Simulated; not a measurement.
## Electronic structure of NbHg$_{2}$P$_{3}$ in real space

Input

```
crystal:
  lattice:
    - [-1.678935937, 2.4389628372, 7.2827823083]
    - [1.678935937, -2.4389628372, 7.2827823083]
    - [1.678935937, 2.4389628372, -7.2827823083]
  atoms:
    - { symbol: Nb, position: [0.0, 0.0, 0.0] }
    - { symbol: Hg, position: [0.6821640487, 0.6821640487, 0.0] }
    - { symbol: Hg, position: [0.3178359513, 0.3178359513, 0.0] }
    - { symbol: P, position: [0.5, 0.0, 0.5] }
    - { symbol: P, position: [0.1309773202, 0.6309773202, 0.5] }
    - { symbol: P, position: [0.8690226798, 0.3690226798, 0.5] }
kpoints:
  mp_grid: { grid: [8, 8, 8] }
hamiltonian:
  xc: r2scan
  dispersion: rvv10
scf:
  occupations: { method: fermi_dirac, width: 0.03 }
relax:
  f_tol: 0.01
  cell: {}
  max_steps: 120
output:
  write_density: true
  write_potential: true
  elf: true
  volumetric_format: npy
```

Command:

```sh
dft run input.yaml --threads 2 --pin off --max-ram 2211MiB --backend cpu --events-out ev --progress --plain --runs-dir out
```

Below, planes, directions and counts refer to the conventional cell (a = 3.56 Å, b = 4.82 Å, c = 14.68 Å, α = 90.00°, β = 90.00°, γ = 90.00°).

The fields are those of the run's last geometry, not of the input's.

Space group Immm; a cell that goes back to a database of computed crystals (as listed there, or changed since), not necessarily the ambient phase; started from the NaPr2Se3-71 prototype, which need not be the ambient phase.

Computed with DFT, r2SCAN+rVV10, plane waves, PAW.

Core electrons are frozen (PAW), and the valence fields are smoothed inside the atomic spheres.

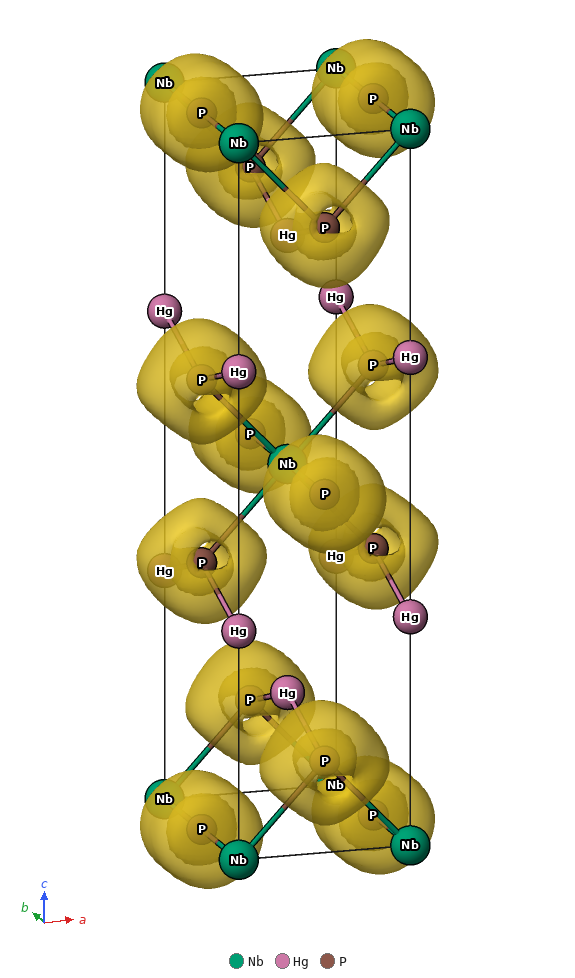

Figure 1. Isosurface of the electron localisation function at 0.7 (yellow), seen slightly off an axis. Only the valence region is drawn (cores and ρ < 0.01 e/Å³ removed). Sticks mark near contacts.

What do the ELF domains correspond to?

At this value the surface marks out six regions wrapped around P (the valence shell of each), counted in one cell of 12 atoms. Regions shared between cells count once. Profiles from the grid: Nb–P (2.41 Å): the ELF peaks at about 0.85 in the valence shell of P, 0.8 Å from its nucleus, and is about 0.45 at the midpoint. Hg–P (2.53 Å): the ELF peaks at about 0.80 in the valence shell of P, 0.8 Å from its nucleus, and drops to about 0.30 between the two atoms.

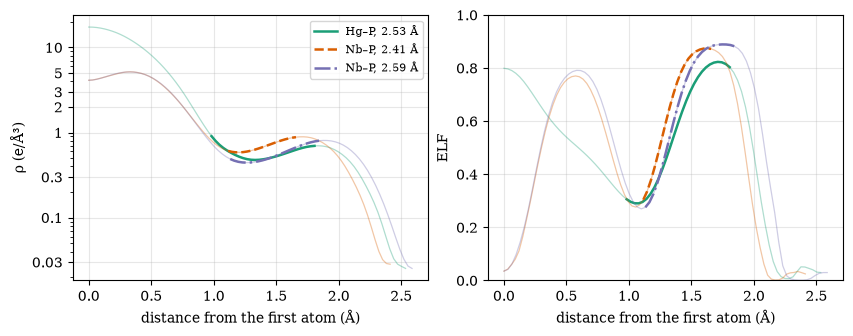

Figure 2. Valence pseudo-density and electron localisation function along straight lines between neighbouring atoms. Thin, pale parts lie inside the atomic spheres.

What can be read from the curves?

Hg–P (2.53 Å): ρ is about 0.49 e/Å³ halfway; the ELF peaks at about 0.80 in the valence shell of P, 0.8 Å from its nucleus, and drops to about 0.30 between the two atoms.
Nb–P (2.41 Å): ρ at the midpoint is about 0.58 e/Å³; the ELF peaks at about 0.85 in the valence shell of P, 0.8 Å from its nucleus, and is about 0.45 at the midpoint.
Nb–P (2.59 Å): ρ at the midpoint is about 0.44 e/Å³; the ELF peaks at about 0.90 in the valence shell of P, 0.8 Å from its nucleus, and is about 0.50 at the midpoint.

Run time: the r2SCAN+rVV10 relaxation behind this (6 atoms in its input) took 4.8 min of wall time on 2 threads of Arm Neoverse V2, with a peak memory of 1.2 GiB. The host was shared, so the time is rough. The program was a development build.
